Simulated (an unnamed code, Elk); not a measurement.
# Bonding as seen by X-rays: MgGaSi

Structure refinements treat a crystal as free atoms side by side. For a made-up structure of MgGaSi (cell and positions from a PBE relaxation) the runs below show what the calculated density changes in F(hkl).

Main program and level: Elk 11.2.3 (patched build); DFT, PBE, all-electron APW+lo, Dirac cores, scalar-relativistic bands, static density, no spin.

The structure was built from a prototype and need not be the compound's stable phase.

## 1. Set-up

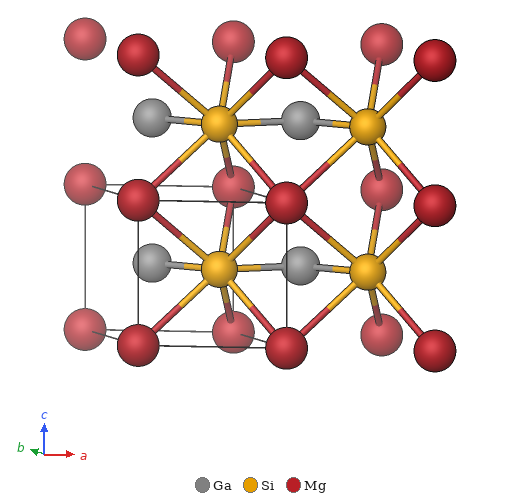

The cell as given, slightly off an axis (gallium grey, silicon orange, magnesium red). 2×1×2 cells are drawn. Bonds to atoms that aren't drawn are left out. Some periodic images of atoms are drawn too.

## 2. Ground state and structure factors

An all-electron density is needed, since X-rays see the cores too. Task 0 finds the density and task 195 Fourier-transforms it; tshift is off so that phases refer to the origin typed.

File elk.in:

```
tasks
  0
  195

xctype
  20

spinpol
  .false.

rgkmax
  7.0

gmaxvr
  14.0

lmaxo
  7

lmaxapw
  8

swidth
  0.002

tshift
  .false.

ramdisk
  .false.

hmaxvr
  5.5

maxscl
  120

epspot
  1e-06

sppath
  './'

avec
  7.78520653047 0.00000000000 -0.00000000000
  -3.89260326523 6.74218662909 0.00000000000
  -0.00000000000 -0.00000000000 7.56997847342

atoms
  3
  'Ga.in'
  1
  0.3333333333 0.6666666667 0.5000000000   0.000000 0.000000 0.000000
  'Si.in'
  1
  0.6666666667 0.3333333333 0.5000000000   0.000000 0.000000 0.000000
  'Mg.in'
  1
  0.0000000000 0.0000000000 -0.0000000000   0.000000 0.000000 0.000000

ngridk
  6 6 6
```

Launch:

```bash
$ OMP_NUM_THREADS=4 elk
```

Numbers of over 12 decimals in the logs are rounded to 6 here.

Log:

```text
┌─────────────────────────┐
│ Elk code version 11.2.3 │
└─────────────────────────┘

All units are atomic (Hartree, Bohr, etc.)

┌─────────────────────────────────────────────────┐
│ Ground-state run starting from atomic densities │
└─────────────────────────────────────────────────┘

Lattice vectors :
   7.785206530       0.000000000      -0.000000000
  -3.892603265       6.742186629       0.000000000
  -0.000000000      -0.000000000       7.569978473

Reciprocal lattice vectors :
  0.8070672605      0.4659605001       0.000000000
   0.000000000      0.9319210002       0.000000000
   0.000000000       0.000000000      0.8300136294

Unit cell volume      :    397.3429875
Brillouin zone volume :   0.6242722818

Muffin-tin inner radius fraction :   0.1000000000E-01

Nuclei treated as point charges

Species : 1 (Ga)
 parameters loaded from : Ga.in
 name : gallium
 nuclear charge    :   -31.00000000
 electronic charge :    31.00000000
 atomic mass :    127097.2539
 muffin-tin radius :    2.319021436
 number of radial points in muffin-tin :    993
 inner part over the whole radius :   0.9895933186E-02
 number on inner part of muffin-tin    :    701
 approximate nuclear radius :   0.7562051033E-04
 number of mesh points to nuclear radius :    339
 atomic positions (lattice), magnetic fields (Cartesian) :
  1 :   0.33333333  0.66666667  0.50000000    0.00000000  0.00000000  0.00000000

Species : 2 (Si)
 parameters loaded from : Si.in
 name : silicon
 nuclear charge    :   -14.00000000
 electronic charge :    14.00000000
 atomic mass :    51196.73458
 muffin-tin radius :    2.125769650
 number of radial points in muffin-tin :    793
 inner part over the whole radius :   0.9813036418E-02
 number on inner part of muffin-tin    :    552
 approximate nuclear radius :   0.5963282101E-04
 number of mesh points to nuclear radius :    247
 atomic positions (lattice), magnetic fields (Cartesian) :
  1 :   0.66666667  0.33333333  0.50000000    0.00000000  0.00000000  0.00000000

Species : 3 (Mg)
 parameters loaded from : Mg.in
 name : magnesium
 nuclear charge    :   -12.00000000
 electronic charge :    12.00000000
 atomic mass :    44305.30466
 muffin-tin radius :    2.200000000
 number of radial points in muffin-tin :    793
 inner part over the whole radius :   0.9941530515E-02
 number on inner part of muffin-tin    :    552
 approximate nuclear radius :   0.5710277704E-04
 number of mesh points to nuclear radius :    241
 atomic positions (lattice), magnetic fields (Cartesian) :
  1 :   0.00000000  0.00000000  0.00000000    0.00000000  0.00000000  0.00000000

Total number of atoms per unit cell :    3
Total muffin-tin volume :    137.0802825
 ratio of muffin-tin to unit cell volume :   0.3449923286

Spin treatment :
 spin-unpolarised

Number of Bravais lattice symmetries :   24
Number of crystal symmetries         :   12
Crystal has no inversion symmetry
Complex Hermitian eigensolver will be used

k-point grid :      6     6     6
k-point offset :    0.000000000       0.000000000       0.000000000
k-point set is reduced with full crystal symmetry group
Total number of k-points :       40

Muffin-tin radius times maximum |G+k| :    7.000000000
 using average radius
Maximum |G+k| for APW functions       :    3.160370240
Maximum (1/2)|G+k|²                   :    4.993970028
Maximum |G| for potential and density :    14.00000000
Constant for pseudocharge density :    8
 order of it for each species :   15  15  15
 order of it for pair densities of each species (exact exchange by exxq0 0: 16) :   11   9   9
Radial integration step length :    1

G-vector grid sizes :     35    35    35
Number of G-vectors :    18387

Maximum angular momentum used for
 APW functions            :    8
 outer part of muffin-tin :    7
 inner part of muffin-tin :    2

Total nuclear charge    :   -57.00000000
Total core charge       :    30.00000000
Total valence charge    :    27.00000000
Total excess charge     :    0.000000000
Total electronic charge :    57.00000000

[...]
total energy                :     -2435.5507983799

Density of states at Fermi energy :    21.97846251
 (states/Hartree/unit cell)

Estimated indirect band gap :   0.4320846137E-02
 from k-point 34 to k-point 6
Estimated direct band gap   :   0.8651932960E-02
 at k-point 25

Charges :
 core                        :    30.00000000
 valence                     :    27.00000000
 interstitial                :    4.850523510
 muffin-tins (core leakage)
  species : 1 (Ga)
   atom 1                    :    29.61599384     (  0.1207822168E-02)
  species : 2 (Si)
   atom 1                    :    12.20583023     (  0.1972192425E-02)
  species : 3 (Mg)
   atom 1                    :    10.32765242     ( -0.9828258563E-07)
 total in muffin-tins        :    52.14947649
 total calculated charge     :    56.99680649
 total charge                :    57.00000000
 error                       :   0.3193514440E-02

RMS change in Kohn-Sham potential (target) :   0.5890070302     (  0.1000000000E-05)
Absolute change in total energy (target)   :   0.6933837395     (  0.1000000000E-03)

[... loops 3 to 13 left out ...]

┌──────────────────┐
│ Loop number : 14 │
└──────────────────┘

Energies :
 Fermi                       :     0.210660
 sum of occupied eigenvalues :     -1380.1987600248
 electron kinetic            :      2474.0312452456
 core electron kinetic       :      2268.7290883095
 Coulomb                     :     -4795.4861421864
 Coulomb potential           :     -3707.6095641377
 nuclear-nuclear             :     -325.80855681628
 electron-nuclear            :     -5238.4814068674
 Hartree                     :      768.80382149727
 Madelung                    :     -2941.6813601175
 xc potential                :     -146.62044113271
 exchange                    :     -110.50695474228
 correlation                 :     -2.516632
 electron entropic           :    -0.54455358508124E-03
 total energy                :     -2434.4790278652

Density of states at Fermi energy :    43.81607129
 (states/Hartree/unit cell)

Estimated indirect band gap :   0.1535739455E-02
 from k-point 1 to k-point 6
Estimated direct band gap   :   0.9786028626E-02
 at k-point 23

Charges :
 core                        :    30.00000000
 valence                     :    27.00000000
 interstitial                :    4.924286836
 muffin-tins (core leakage)
  species : 1 (Ga)
[...]
species : 2 (Si)
[...]
species : 3 (Mg)
[...]
total in muffin-tins        :    52.07571316
 total calculated charge     :    56.99686635
 total charge                :    57.00000000
 error                       :   0.3133653442E-02

RMS change in Kohn-Sham potential (target) :   0.3103634596E-06 (  0.1000000000E-05)
Absolute change in total energy (target)   :   0.5092290849E-04 (  0.1000000000E-03)

Convergence targets achieved

┌──────────────────┐
│ Loop number : 15 │
└──────────────────┘

Energies :
 Fermi                       :     0.210660
 sum of occupied eigenvalues :     -1380.1987534175
 electron kinetic            :      2474.0312490072
 core electron kinetic       :      2268.7290916797
 Coulomb                     :     -4795.4861396069
 Coulomb potential           :     -3707.6095633461
 nuclear-nuclear             :     -325.80855681628
 electron-nuclear            :     -5238.4814025080
 Hartree                     :      768.80381971730
 Madelung                    :     -2941.6813579339
 xc potential                :     -146.62043907867
 exchange                    :     -110.50695464017
 correlation                 :     -2.516632
 electron entropic           :    -0.54455383247227E-03
 total energy                :     -2434.4790214201

Density of states at Fermi energy :    43.81610030
 (states/Hartree/unit cell)

Estimated indirect band gap :   0.1535741371E-02
 from k-point 1 to k-point 6
Estimated direct band gap   :   0.9786029008E-02
 at k-point 25

Charges :
 core                        :    30.00000000
 valence                     :    27.00000000
 interstitial                :    4.924286776
 muffin-tins (core leakage)
  species : 1 (Ga)
   atom 1                    :    29.64116133     (  0.1159803673E-02)
  species : 2 (Si)
   atom 1                    :    12.03084046     (  0.1951482395E-02)
  species : 3 (Mg)
   atom 1                    :    10.40371144     ( -0.9828259007E-07)
 total in muffin-tins        :    52.07571322
 total calculated charge     :    56.99686635
 total charge                :    57.00000000
 error                       :   0.3133653220E-02

┌──────────────────────────────┐
│ Self-consistent loop stopped │
└──────────────────────────────┘

Warning : core states of species 1 leak from the muffin-tin :   0.1159803673E-02

Warning : core states of species 2 leak from the muffin-tin :   0.1951482395E-02

Wrote STATE.OUT
```

Wall time 13 s (4 threads of Arm Neoverse V2, shared host); peak memory 0.16 GiB.

SFACRHO.OUT:

```text

h k l indices transformed by vhmat matrix:
   1.000000000       0.000000000       0.000000000    
   0.000000000       1.000000000       0.000000000    
   0.000000000       0.000000000       1.000000000    

      h      k      l  multipl.   |H|            Re(F)            Im(F)           |F|

      0      0      0      1   0.0000000       56.999999      0.13074567E-16   56.999999    
      0      0     -1      2  0.83001363      -29.528757     -0.20719053E-13   29.528757    
      1      0      0      3  0.93192100      -9.6018433       13.879503       16.877085    
     -1      0      0      3  0.93192100      -9.6018433      -13.879503       16.877085    
     -1      0      1      6   1.2479581       26.490315       13.318652       29.650013    
      1      0     -1      6   1.2479581       26.490315      -13.318652       29.650013    
     -2      1      0      6   1.6141345       40.207960      0.90340942E-08   40.207960    
      0      0      2      2   1.6600273       39.915806     -0.36237715E-13   39.915806    
      1      1      1     12   1.8150352      -22.917175      0.86515840E-13   22.917175    
     -2      2      0      3   1.8638420      -7.3492493      -11.759453       13.867091    
      2     -2      0      3   1.8638420      -7.3492493       11.759453       13.867091    
      0      1      2      6   1.9037246      -7.5024444      -11.656174       13.861929    
      0     -1      2      6   1.9037246      -7.5024444       11.656174       13.861929    
      2     -2      1      6   2.0403014       21.872657      -11.255003       24.598541    
      0     -2      1      6   2.0403014       21.872657       11.255003       24.598541    
     -1      2     -2     12   2.3154094       34.346053      0.75902240E-08   34.346053    
     -1     -2      0      6   2.4656312      -6.7636840       10.083429       12.141786    
      1      2      0      6   2.4656312      -6.7636840      -10.083429       12.141786
```

Elk indexes on the primitive cell of elk.in and gives |H| = 4π sin θ/λ in inverse bohr. Below, one row stands for each form hkl of the conventional cell (m members, Friedel mates merged), F is for one primitive cell and the density is static (no thermal factor). Free-atom factors are Waasmaier and Kirfel's, and R is Σm||F|−|F'||/Σm|F|.

```
hkl   m  sin θ/λ (Å⁻¹)  abs F, DFT  neutral atoms   diff.  abs of complex diff.
001   2          0.125      29.529         29.206  +0.323                 0.323
100   6          0.140      16.877         16.838  +0.039                 0.212
101  12          0.188      29.650         29.737  -0.087                 0.092
110   6          0.243      40.208         40.573  -0.365                 0.365
002   2          0.250      39.916         40.148  -0.232                 0.232
111  12          0.273      22.917         23.176  -0.259                 0.259
200   6          0.280      13.867         14.098  -0.231                 0.288
102  12          0.286      13.862         13.970  -0.108                 0.108
201  12          0.307      24.599         24.820  -0.221                 0.221
112  12          0.348      34.346         34.458  -0.112                 0.112
210  12          0.371      12.142         12.182  -0.040                 0.041
003   2          0.374      19.928         20.004  -0.076                 0.076
202  12          0.375      11.991         12.089  -0.098                 0.104
211  24          0.391      21.508         21.544  -0.036                 0.040
103  12          0.400      21.164         21.223  -0.060                 0.064
300   6          0.420      30.540         30.600  -0.060                 0.066
301  12          0.439      18.186         18.211  -0.025                 0.033
113  12          0.446      17.971         18.006  -0.034                 0.034
212  24          0.447      10.708         10.723  -0.015                 0.019
203  12          0.468      18.760         18.805  -0.045                 0.045
220   6          0.485      27.341         27.370  -0.030                 0.030
302  12          0.489      27.167         27.205  -0.038                 0.040
```

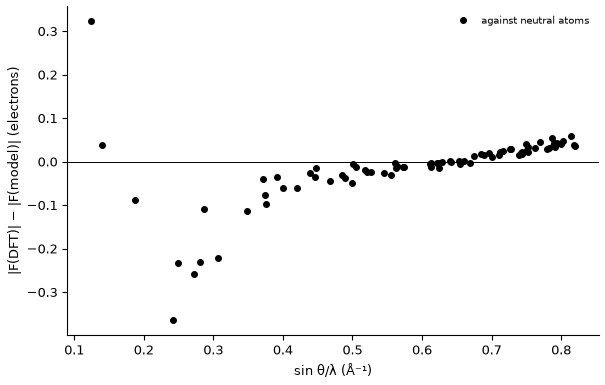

Difference between the calculated structure factors and the independent-atom ones.

## 3. The highest occupied states alone

An energy window below the Fermi level keeps the highest occupied states, to see at which angles they scatter; shallow core shells can lie inside it and anion s states outside. No new self-consistency is needed.

Edit elk.in of step 2 so:

```diff
@@ -1,3 +1,2 @@
 tasks
-  0
   195
@@ -40,2 +39,5 @@
 
+wsfac
+  -0.156830 0.510660
+
 sppath
```

Launch:

```bash
$ OMP_NUM_THREADS=4 elk
```

Log:

```text
┌─────────────────────────────────┐
│ Elk code version 11.2.3 started │
└─────────────────────────────────┘

Info(readinput): the functional depends on the density's gradient
 muffin-tin radial points multiplied by    2.00000
 (not where nrmtscf is given)

┌────────────────────┐
│ Current task : 195 │
└────────────────────┘
Info(checkmt): changed muffin-tin radius of species 1 (Ga) from   2.4000 to   2.3190
Info(checkmt): changed muffin-tin radius of species 2 (Si) from   2.2000 to   2.1258

Info(sfacrho): density structure factors written to SFACRHO.OUT

 Energy window :  -0.1568300000      0.5106600000

┌──────────────────┐
│ Elk code stopped │
└──────────────────┘
```

Wall time 4.6 s (4 threads); peak memory 0.17 GiB.

States within 10 eV below the Fermi level hold 8.39 electrons; any levels below the window count with the cores, and a count that is not whole means the window cuts a band. Their amplitudes can exceed the total, where window and core parts have opposite phase:

```
hkl  sin θ/λ (Å⁻¹)  abs F, window  abs F, all
001          0.125          2.506      29.529
100          0.140          1.062      16.877
101          0.188          0.530      29.650
110          0.243          0.040      40.208
002          0.250          0.044      39.916
111          0.273          0.066      22.917
200          0.280          0.142      13.867
102          0.286          0.030      13.862
201          0.307          0.168      24.599
112          0.348          0.103      34.346
```

## 4. Another try

In this try the input is made faulty on purpose, to show what that does.

The input is changed as shown.

Edit elk.in of step 3 so:

```diff
@@ -1,2 +1,3 @@
 tasks
+  0
   195
@@ -10,3 +11,3 @@
 rgkmax
-  7.0
+  3.5
 
@@ -34,3 +35,3 @@
 maxscl
-  120
+  60
 
@@ -38,5 +39,2 @@
   1e-06
-
-wsfac
-  -0.156830 0.510660
```

Launch:

```bash
$ OMP_NUM_THREADS=4 elk
```

Log:

```text
┌─────────────────────────┐
│ Elk code version 11.2.3 │
└─────────────────────────┘

All units are atomic (Hartree, Bohr, etc.)

┌─────────────────────────────────────────────────┐
│ Ground-state run starting from atomic densities │
└─────────────────────────────────────────────────┘

Lattice vectors :
   7.785206530       0.000000000      -0.000000000
  -3.892603265       6.742186629       0.000000000
  -0.000000000      -0.000000000       7.569978473

Reciprocal lattice vectors :
  0.8070672605      0.4659605001       0.000000000
[...]
species : 2 (Si)
   atom 1                    :    11.89948405     (  0.1903891530E-02)
  species : 3 (Mg)
   atom 1                    :    10.36685519     ( -0.9828258740E-07)
 total in muffin-tins        :    51.82632454
 total calculated charge     :    56.99684357
 total charge                :    57.00000000
 error                       :   0.3156431524E-02

┌──────────────────────────────┐
│ Self-consistent loop stopped │
└──────────────────────────────┘

Warning : core states of species 1 leak from the muffin-tin :   0.1254989539E-02

Warning : core states of species 2 leak from the muffin-tin :   0.1903891530E-02

Wrote STATE.OUT
[key lines of the parts left out:]
total energy                :     -2434.1632608463
```

Run time: 9.4 s. Hardware: 4 threads; peak memory 0.17 GiB.

The run finished. A setting was moved off its sound value on purpose, so it serves as a test and not as the result.

The fault put into the input: a cutoff far too low.

Its structure factors differ from the first run's by R = 0.1 %.

[end of part 1 of 2]

[Logs are printed without paths, hosts, clocks, repeated set-up lines and the standing remarks that a program may print on its own settings, such as how far it seeks lower states.]

[Hosts, paths, dates, database ids (printed as entryN), source tags and the programs' standing remarks are cut or masked in the printed files.]
